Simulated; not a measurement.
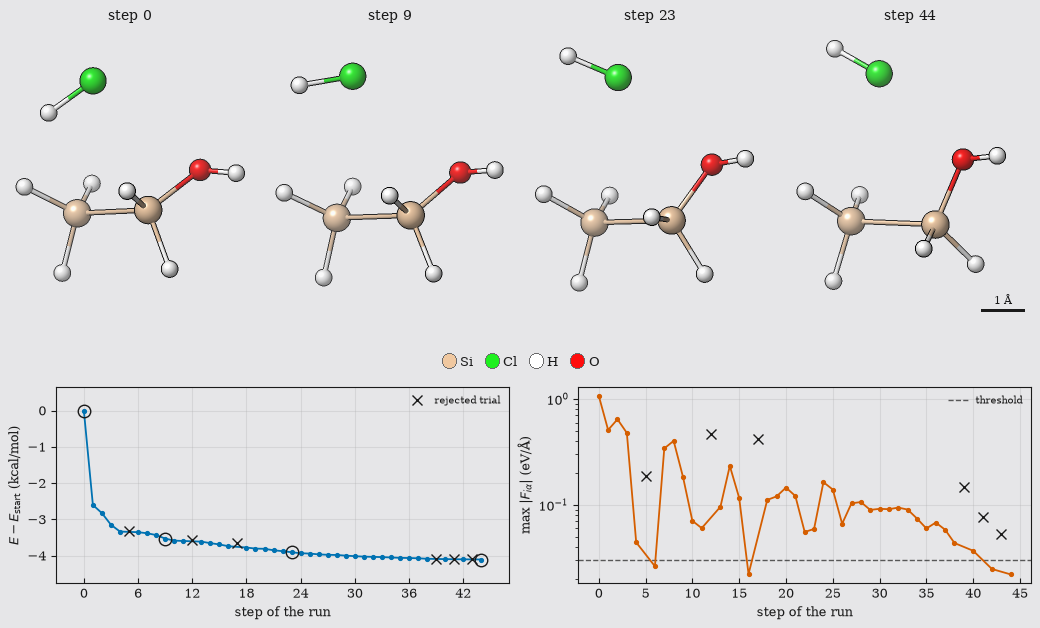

Frames of a relaxation of Si$_{2}$H$_{7}$OCl, marked on the history of the run. A ball-and-stick model, seen at a tilt.

The run was meant to prepare an end point of a later path (reaction) calculation, from a guessed geometry; whether the relaxed structure still is that end point isn't judged here.

The calculation used RKS B3LYP-D4/def2-SVP.

Input file:
```yaml
crystal:
  periodic: [false, false, false]
  atoms:
    - { symbol: Si, position_ang: [0.316622, -0.244052, -0.430388] }
    - { symbol: Cl, position_ang: [0.189479, 0.400556, 2.842578] }
    - { symbol: H, position_ang: [1.170309, 0.935921, -0.098418] }
    - { symbol: O, position_ang: [-1.309108, -0.020626, -0.097962] }
    - { symbol: H, position_ang: [-1.782019, 0.587514, -0.678795] }
    - { symbol: H, position_ang: [0.490792, -0.483231, -1.903052] }
    - { symbol: Si, position_ang: [1.028938, -2.092402, 0.660679] }
    - { symbol: H, position_ang: [-0.083845, -2.79559, 1.360936] }
    - { symbol: H, position_ang: [1.675739, -3.051313, -0.2869] }
    - { symbol: H, position_ang: [2.074505, -1.754746, 1.684923] }
    - { symbol: H, position_ang: [1.179689, -0.491831, 2.785798] }
basis:
  gaussian: { orbitals: def2-SVP }
hamiltonian:
  xc: b3lyp
  dispersion: d4
relax:
  f_tol: 0.03
  max_steps: 50
```

Run as
```bash
dft run input.yaml --threads 2 --pin off --max-ram 3072MiB --backend cpu --events-out ev --progress --plain --runs-dir out
```

> What happens along the run?

Over 38 accepted moves (44 points after the start) the energy falls by 4.11 kcal/mol. The largest force component goes from 1.1 to 0.022 eV/Å. The line search rejected the trial steps at points 5, 12, 17, 39, 41, 43 of the run, counted from 0. The forces were under the threshold at step 6 (counted from 0), but the run went on from there. The atom that moves furthest after the best rigid fit is H11 (1.72 Å). By element the largest moves are H 1.72 Å, O 0.82 Å, Cl 0.67 Å, Si 0.39 Å. Some distances before and after: Si1–Si7 2.261 → 2.348 Å, Cl2–H11 1.334 → 1.292 Å, Si7–H10 1.502 → 1.490 Å, Si1–H3 1.494 → 1.500 Å. Bond angles that change, for instance: Si1–Si7–H9 110.8° → 106.2°, H3–Si1–O4 113.9° → 111.2°, H8–Si7–H10 107.8° → 110.0°. Among other motions, groups turn about Si1–Si7 by about 45°. The run took 5.2 min on 2 threads of Intel(R) Xeon(R) Processor @ 2.50GHz (Skylake/Cascade Lake), with other jobs on the host, peak memory 0.24 GiB. From step 0 to 9: H11 moves most (0.75 Å), energy −3.53 kcal/mol. From step 9 to 23: H11 moves most (0.74 Å), energy −0.38 kcal/mol. From step 23 to 44: H3 moves most (0.85 Å), energy −0.20 kcal/mol.
